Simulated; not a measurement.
# ClH5W: molecular dynamics, part 2 of 2

Purpose: to follow the molecule's vibrations and see whether its bonds hold. The start is relaxed first. Runs: 150 steps of 0.5 fs at constant energy, with velocities drawn for 100 K; 150 steps of 0.5 fs at constant energy (fourth-order Milne integrator), with velocities drawn for 300 K.

RKS PBE-D4/def2-mTZVP.

### Step 6. Frames from the trajectory

Positions (Å) and forces (eV/Å):

```xyz
7
time_fs=9.5 T=66 dE=0.0223
W    -0.001   -0.519    0.000    0.002    0.863    0.439
H    -0.020    0.416    1.446    0.033   -0.238   -0.306
H     1.483    0.326    0.045   -0.075   -0.077   -0.001
H     0.074    1.213   -0.046   -0.123   -0.232    0.136
H    -1.446    0.398    0.052    0.187   -0.070   -0.031
Cl    0.003   -2.823    0.000   -0.021   -0.263    0.022
H    -0.013    0.386   -1.424   -0.002    0.017   -0.259
7
time_fs=19.0 T=38 dE=0.0403
W    -0.002   -0.520   -0.001    0.087   -0.206   -1.076
H    -0.017    0.383    1.388    0.028    0.263    0.588
H     1.497    0.256    0.099    0.099    0.146    0.060
H     0.067    1.170   -0.008    0.076    0.374   -0.079
H    -1.389    0.421    0.091   -0.281    0.150    0.048
Cl    0.005   -2.813    0.000   -0.024   -0.537    0.070
H    -0.027    0.362   -1.494    0.015   -0.190    0.390
7
time_fs=28.0 T=27 dE=0.0473
W    -0.002   -0.520   -0.002   -0.085    1.029    0.989
H     0.010    0.380    1.484   -0.002   -0.303   -0.567
H     1.516    0.250    0.176   -0.184   -0.050   -0.034
H     0.095    1.227   -0.006    0.004   -0.429   -0.034
H    -1.407    0.468    0.143    0.261   -0.234   -0.009
Cl    0.007   -2.815    0.002   -0.022   -0.391    0.049
H    -0.030    0.306   -1.460    0.028    0.377   -0.395
7
time_fs=37.5 T=46 dE=0.0353
W    -0.003   -0.517   -0.003    0.116   -0.583   -1.429
H     0.040    0.303    1.427   -0.001    0.373    0.532
H     1.476    0.243    0.255    0.215    0.002    0.047
H     0.132    1.158   -0.022   -0.056    0.558    0.134
H    -1.366    0.432    0.224   -0.306    0.166    0.146
Cl    0.008   -2.826    0.006   -0.018   -0.269    0.132
H    -0.006    0.395   -1.496    0.050   -0.248    0.437
7
time_fs=47.0 T=109 dE=-0.0053
W    -0.004   -0.514   -0.007   -0.129    0.784    0.632
H     0.064    0.328    1.475    0.019   -0.278   -0.297
H     1.507    0.195    0.344   -0.120   -0.142   -0.022
H     0.117    1.238    0.052   -0.034   -0.514    0.005
H    -1.408    0.404    0.376    0.190   -0.253   -0.035
Cl    0.009   -2.843    0.012    0.012    0.196    0.097
H     0.061    0.431   -1.405    0.060    0.207   -0.379
7
time_fs=56.0 T=190 dE=-0.0577
W    -0.004   -0.510   -0.010   -0.156   -0.654   -0.776
H     0.107    0.239    1.476    0.011   -0.098    0.125
H     1.513    0.075    0.437    0.053    0.033    0.094
H     0.091    1.164    0.140    0.129    0.534    0.009
H    -1.405    0.260    0.543   -0.101    0.007    0.147
Cl    0.010   -2.855    0.020    0.057    0.387    0.125
H     0.159    0.502   -1.421    0.006   -0.210    0.276
7
time_fs=65.5 T=287 dE=-0.1209
W    -0.006   -0.507   -0.016   -0.270   -0.258   -0.174
H     0.150    0.074    1.524   -0.050    0.116    0.211
H     1.514   -0.065    0.581   -0.013   -0.129   -0.055
H     0.142    1.226    0.224    0.033   -0.438    0.028
H    -1.398    0.066    0.787    0.139   -0.046   -0.034
Cl    0.012   -2.858    0.032    0.121    0.673    0.080
H     0.295    0.513   -1.363    0.041    0.081   -0.057
7
time_fs=75.0 T=285 dE=-0.1196
W    -0.009   -0.506   -0.022   -0.159   -0.761    0.973
H     0.158   -0.080    1.623   -0.022   -0.180   -0.581
H     1.515   -0.303    0.681   -0.045   -0.109   -0.208
H     0.253    1.142    0.364    0.159    0.165    0.121
H    -1.326   -0.145    1.007   -0.025    0.168   -0.358
Cl    0.018   -2.846    0.045    0.191    0.630    0.013
H     0.434    0.558   -1.308   -0.099    0.088    0.041
```

Reading of run 1. The temperature starts at 100 K and averages 188 K in the second half, where it ranges from 46 to 291 K; the forces at the start vanish, yet the potential energy falls by 8 meV/atom, so the start was an unstable point that the random velocities left. The total energy strays from its start by at most 0.05 meV/atom, 0.5 % of the mean kinetic energy, which is good for a step of 0.5 fs. The bonding pattern survives the run.

### Step 7. Run 2

150 steps of 0.5 fs at constant energy (fourth-order milne integrator), with velocities drawn for 300 K, from the relaxed start.

Contents of input.yaml:

```yaml
crystal:
  periodic: [false, false, false]
  atoms:
    - { symbol: W, position_ang: [0.0, -0.515345, 0.0] }
    - { symbol: H, position_ang: [0.0, 0.371773, 1.448903] }
    - { symbol: H, position_ang: [1.448903, 0.371773, 0.0] }
    - { symbol: H, position_ang: [0.0, 1.198034, 0.0] }
    - { symbol: H, position_ang: [-1.448903, 0.371773, 0.0] }
    - { symbol: Cl, position_ang: [0.0, -2.839783, 0.0] }
    - { symbol: H, position_ang: [0.0, 0.371773, -1.448903] }
basis:
  gaussian: { orbitals: def2-mTZVP }
hamiltonian:
  xc: pbe
  dispersion: d4
md:
  timestep: 0.5
  n_steps: 150
  ensemble: nve_milne
  temperature: 300.0
  initial_velocities: maxwell_boltzmann
  seed: 573978
```

Started as:

```
$ dft run input.yaml --threads 1 --pin off --max-ram 2048MiB --backend cpu --events-out ev --progress --plain --runs-dir out
```

The program printed, cut to the lines that bear on the results:

```text
Warning: RAYON_NUM_THREADS=1 ignored (pool sized by the plan → 1); use --threads N
[...]
Functional definition: PBE
[...]
791 factors; their error is unknown
[...]
mean field -14423.72788679 eV, -530.0622230858 hartree, gradient 1.7e-5 eV, S^2 0.000000; 3 other end points of the search recorded, 0 dependent functions left out
[...]
reference -14423.72793073 eV, -530.0622247004 hartree; 18, 18 occupied and 55, 55 virtual orbitals, 791 factors
md step     0: t =     0.00 fs  T =   300.0 K  F+E_penalty+E_count = -14423.86913451 eV  E_kin = 0.193890 eV  conserved = -14423.67524451 eV  (77 SCF iters)
[...]
md step    19: t =     9.50 fs  T =   229.8 K  F+E_penalty+E_count = -14423.82378579 eV  E_kin = 0.148522 eV  conserved = -14423.67526375 eV  (27 SCF iters, 9 dispersion substeps)
[...]
md step    38: t =    19.00 fs  T =   147.6 K  F+E_penalty+E_count = -14423.77065079 eV  E_kin = 0.095391 eV  conserved = -14423.67525998 eV  (28 SCF iters, 9 dispersion substeps)
[...]
md step    57: t =    28.50 fs  T =   203.1 K  F+E_penalty+E_count = -14423.80652724 eV  E_kin = 0.131263 eV  conserved = -14423.67526415 eV  (30 SCF iters, 9 dispersion substeps)
[...]
md step    74: t =    37.00 fs  T =   335.0 K  F+E_penalty+E_count = -14423.89178739 eV  E_kin = 0.216526 eV  conserved = -14423.67526109 eV  (30 SCF iters, 9 dispersion substeps)
md step    75: t =    37.50 fs  T =   341.3 K  F+E_penalty+E_count = -14423.89583004 eV  E_kin = 0.220568 eV  conserved = -14423.67526174 eV  (30 SCF iters, 9 dispersion substeps)
```

### Step 8. The log goes on: dynamics from the start

Output, continued, cut to the lines that bear on the results:

```text
md step    76: t =    38.00 fs  T =   355.2 K  F+E_penalty+E_count = -14423.90485586 eV  E_kin = 0.229594 eV  conserved = -14423.67526195 eV  (30 SCF iters, 9 dispersion substeps)
[...]
md step    94: t =    47.00 fs  T =   580.5 K  F+E_penalty+E_count = -14424.05046165 eV  E_kin = 0.375197 eV  conserved = -14423.67526471 eV  (29 SCF iters, 11 dispersion substeps)
[...]
md step   112: t =    56.00 fs  T =   512.6 K  F+E_penalty+E_count = -14424.00653646 eV  E_kin = 0.331275 eV  conserved = -14423.67526144 eV  (30 SCF iters, 11 dispersion substeps)
[...]
md step   130: t =    65.00 fs  T =   499.2 K  F+E_penalty+E_count = -14423.99787261 eV  E_kin = 0.322611 eV  conserved = -14423.67526162 eV  (29 SCF iters, 11 dispersion substeps)
[...]
md step   150: t =    75.00 fs  T =   243.8 K  F+E_penalty+E_count = -14423.83285385 eV  E_kin = 0.157594 eV  conserved = -14423.67525963 eV  (28 SCF iters, 11 dispersion substeps)
Total energy: -14423.83289595 eV, -530.0660821010 hartree
Atom 0 at    -0.032305    -0.500163    -0.028885 Å, force     1.074469    -0.370704     0.679409 eV/Å
Atom 1 at     0.431101    -0.898810     1.541965 Å, force    -0.338062     0.250728    -0.217723 eV/Å
Atom 2 at     1.538308    -0.917933     0.154823 Å, force     0.559883     0.293785     0.098364 eV/Å
Atom 3 at     0.944107     0.469139     0.903812 Å, force    -0.073612     0.578347    -0.298324 eV/Å
Atom 4 at    -0.848421     0.541449     1.063437 Å, force    -0.089449    -0.222406     0.103203 eV/Å
Atom 5 at     0.079032    -2.834877     0.072822 Å, force    -0.629013     0.078968    -0.542576 eV/Å
Atom 6 at     1.047204     0.549798    -0.957015 Å, force    -0.504215    -0.608719     0.177646 eV/Å
Dipole moment:    -0.377574     0.198387    -0.318117 e Å
```

Wall time 4.8 min (1 thread of Arm Neoverse V2, shared host); peak memory 0.13 GiB.

### Step 9. Frames and traces

The trajectory, every 11 steps (energies from step 0):

```csv
time (fs),T (K),potential energy change (meV/atom),total energy change (meV/atom)
0.0,300,0.0,0.00
5.5,152,13.7,0.00
11.0,155,13.4,0.00
16.5,226,6.8,0.00
22.0,119,16.7,0.00
27.5,237,5.8,0.00
33.0,380,-7.4,0.00
38.5,377,-7.1,0.00
44.0,602,-27.9,0.00
49.5,669,-34.0,0.00
55.0,497,-18.2,0.00
60.5,601,-27.8,0.00
66.0,502,-18.7,0.00
71.5,216,7.8,0.00
75.0,244,5.2,0.00
```

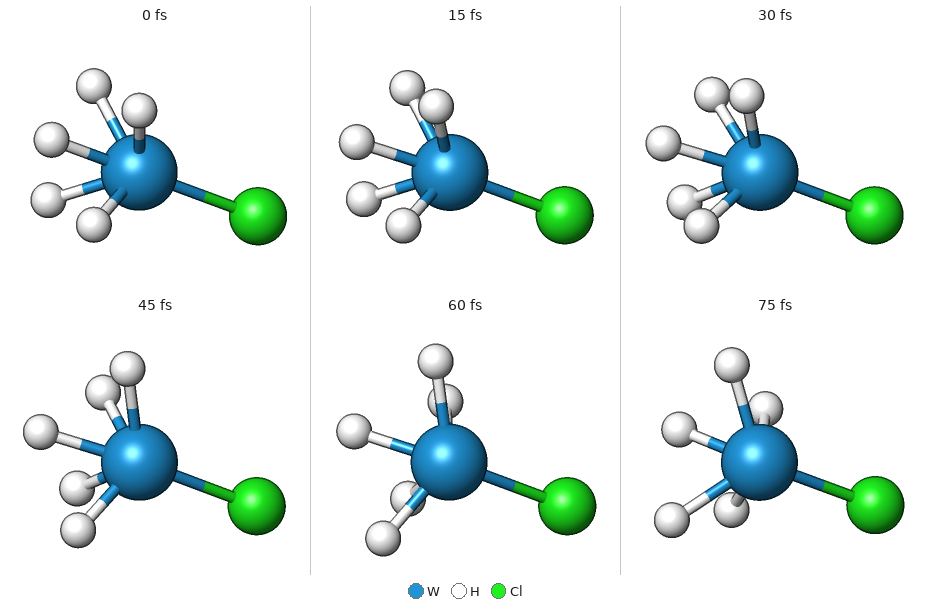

The system at six times, viewed from a free direction. Sticks join atoms within a bonding distance in each frame.

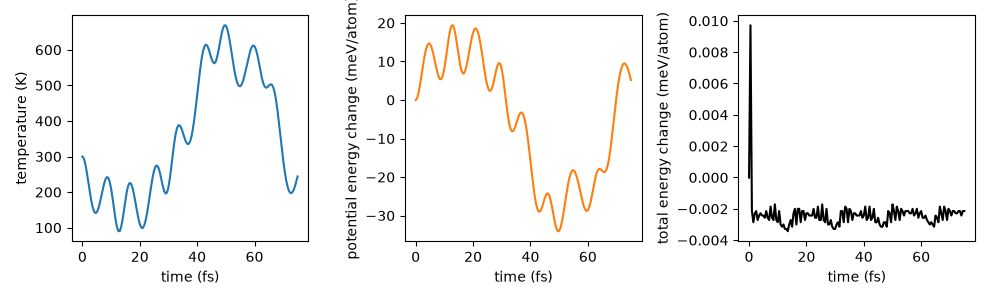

Traces against time; each panel has its own scale.

### Step 10. Positions and forces

Extended XYZ, with forces in eV/Å:

```xyz
7
time_fs=9.5 T=230 dE=0.0453
W    -0.003   -0.523   -0.002   -0.435    0.717    0.308
H     0.057    0.259    1.522    0.012    0.102   -0.273
H     1.466    0.295    0.067    0.200    0.051   -0.029
H     0.098    1.200    0.010    0.002   -0.101    0.112
H    -1.369    0.516    0.043    0.115   -0.216    0.039
Cl    0.008   -2.798    0.004    0.008   -0.786    0.017
H     0.025    0.342   -1.452    0.098    0.233   -0.174
7
time_fs=19.0 T=148 dE=0.0985
W    -0.007   -0.527   -0.003    0.585    1.708   -1.282
H     0.123    0.253    1.474    0.059    0.097    0.275
H     1.544    0.200    0.118   -0.319   -0.243    0.005
H     0.197    1.169    0.090   -0.004    0.145   -0.079
H    -1.295    0.554    0.124   -0.329    0.101    0.115
Cl    0.016   -2.775    0.008    0.007   -1.305    0.081
H     0.133    0.438   -1.502    0.001   -0.504    0.885
7
time_fs=28.0 T=218 dE=0.0528
W    -0.010   -0.525   -0.006   -1.091    1.004    1.178
H     0.230    0.266    1.488    0.036   -0.306   -0.236
H     1.552    0.019    0.170    0.379    0.156    0.075
H     0.279    1.176    0.122   -0.041   -0.162   -0.022
H    -1.339    0.567    0.264    0.268   -0.224    0.013
Cl    0.024   -2.781    0.013    0.101   -1.075    0.063
H     0.274    0.420   -1.312    0.348    0.607   -1.071
7
time_fs=37.5 T=341 dE=-0.0267
W    -0.016   -0.518   -0.009    0.792    0.869   -1.948
H     0.371    0.113    1.477   -0.070   -0.041    0.337
H     1.626   -0.137    0.274   -0.424   -0.043   -0.006
H     0.354    1.138    0.153    0.118    0.148    0.214
H    -1.292    0.496    0.476   -0.100    0.181    0.304
Cl    0.034   -2.811    0.021    0.115   -0.213    0.209
H     0.577    0.489   -1.404   -0.430   -0.901    0.890
7
time_fs=47.0 T=581 dE=-0.1813
W    -0.021   -0.506   -0.017   -1.273   -0.688    1.550
H     0.430   -0.144    1.569   -0.152   -0.182   -0.177
H     1.576   -0.295    0.379    0.257   -0.103   -0.179
H     0.499    1.108    0.325    0.047   -0.279   -0.033
H    -1.197    0.447    0.841    0.239   -0.223   -0.286
Cl    0.048   -2.847    0.033    0.130    0.704    0.165
H     0.758    0.188   -1.258    0.752    0.771   -1.041
7
time_fs=56.0 T=513 dE=-0.1374
W    -0.027   -0.498   -0.021    1.196   -1.427   -0.650
H     0.401   -0.520    1.599    0.115    0.000   -0.159
H     1.597   -0.523    0.354   -0.104   -0.165   -0.083
H     0.691    0.943    0.513    0.049    0.012    0.088
H    -1.027    0.341    1.058   -0.281    0.393   -0.162
Cl    0.063   -2.866    0.049   -0.077    1.196    0.048
H     1.069    0.137   -1.321   -0.898   -0.009    0.917
7
time_fs=65.5 T=503 dE=-0.1310
W    -0.031   -0.495   -0.027    0.315   -1.911    1.042
H     0.434   -0.867    1.516    0.003    0.433    0.258
H     1.583   -0.868    0.259   -0.220    0.414   -0.046
H     0.890    0.708    0.738   -0.248   -0.123   -0.082
H    -0.958    0.440    1.089    0.136   -0.069   -0.124
Cl    0.077   -2.859    0.065   -0.492    0.735   -0.399
H     1.035    0.259   -1.030    0.507    0.521   -0.649
7
time_fs=75.0 T=244 dE=0.0363
W    -0.032   -0.500   -0.029    1.075   -0.371    0.679
H     0.431   -0.899    1.542   -0.338    0.251   -0.218
H     1.538   -0.918    0.155    0.560    0.294    0.098
H     0.944    0.469    0.904   -0.074    0.578   -0.298
H    -0.848    0.541    1.063   -0.089   -0.222    0.103
Cl    0.079   -2.835    0.073   -0.629    0.079   -0.543
H     1.047    0.550   -0.957   -0.504   -0.609    0.178
```

Reading of run 2. The temperature starts at 300 K and averages 492 K in the second half, where it ranges from 197 to 669 K; the forces at the start vanish, yet the potential energy falls by 18 meV/atom, so the start was an unstable point that the random velocities left. The total energy strays from its start by at most 0.01 meV/atom, under 0.1 % of the mean kinetic energy, so a step of 0.5 fs is short enough over this time. The bonds all hold.

### Step 11. Outcome

What follows sums up all 2 parts.

| quantity | value |
| --- | --- |
| relaxation of the start | 7 moves, 4.669 eV lower |
| run 1: length | 150 steps of 0.5 fs |
| run 1: temperature, first and last step | 100 and 285 K |
| run 1: temperature, second half | mean 188 K, from 46 to 291 K |
| run 1: potential energy, second half | -8 meV/atom from this run's first step |
| run 1: largest change of the total energy | 0.05 meV/atom |
| run 1: bonds formed or broken | 0 |
| run 2: length | 150 steps of 0.5 fs |
| run 2: temperature, first and last step | 300 and 244 K |
| run 2: temperature, second half | mean 492 K, from 197 to 669 K |
| run 2: potential energy, second half | -18 meV/atom from this run's first step |
| run 2: largest change of the total energy | 0.01 meV/atom |
| run 2: bonds formed or broken | 0 |

In words: Mean temperatures of the second halves: 188 K, 492 K. No bond formed or broke in any run. 75 fs on 7 atoms is far too short and small for converged averages. The nuclei move classically, without zero-point motion, which matters most for hydrogen.
